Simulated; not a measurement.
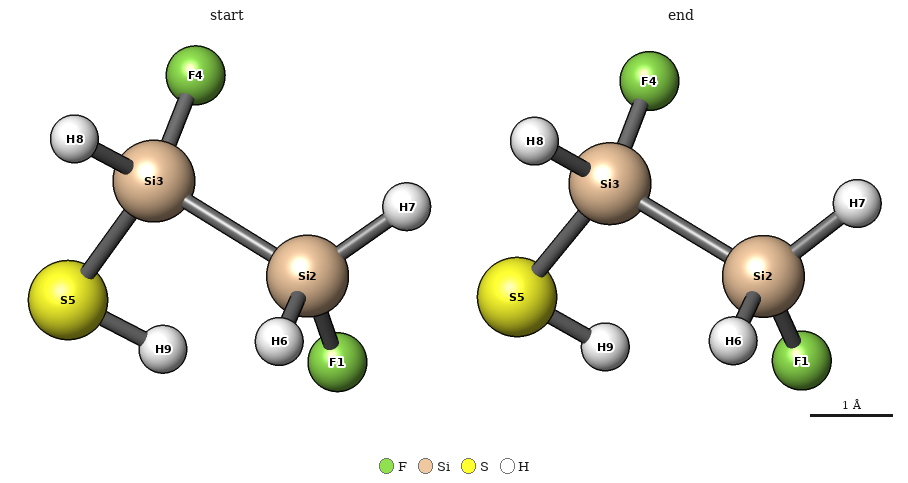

The structure of Si₂H₄SF₂ before (left) and after (right) a relaxation, at one scale.

Style: ball-and-stick. Shown at a tilt.

The start comes from PBE-D4/def2-SVP.

Method: RKS PBE0-D4/def2-TZVP. (force threshold 0.005 eV/Å; at most 150 steps)

### What changed between the two?

After 9 geometry steps the energy has fallen by 8.48 kJ/mol. Largest force component: 1.3 eV/Å at the start, 0.0019 eV/Å at the end. The largest move after the best rigid fit is that of H9, 0.18 Å. Largest moves by element: H 0.18 Å, F 0.15 Å, S 0.07 Å, Si 0.05 Å. Some distances before and after: F1–Si2 1.655 → 1.609 Å, Si3–F4 1.646 → 1.603 Å, Si3–S5 2.144 → 2.120 Å, S5–H9 1.366 → 1.345 Å. Among the angles between lasting bonds that change: Si2–Si3–S5 104.2° → 107.7°, F1–Si2–Si3 103.5° → 106.6°, Si2–Si3–H8 116.8° → 114.5°.

Run time: a run of the PBE0-D4/def2-TZVP relaxation behind this (9 atoms in its input) took 38 s on 4 threads of Arm Neoverse V1. The host was shared, so the time is rough. The program was a development build.
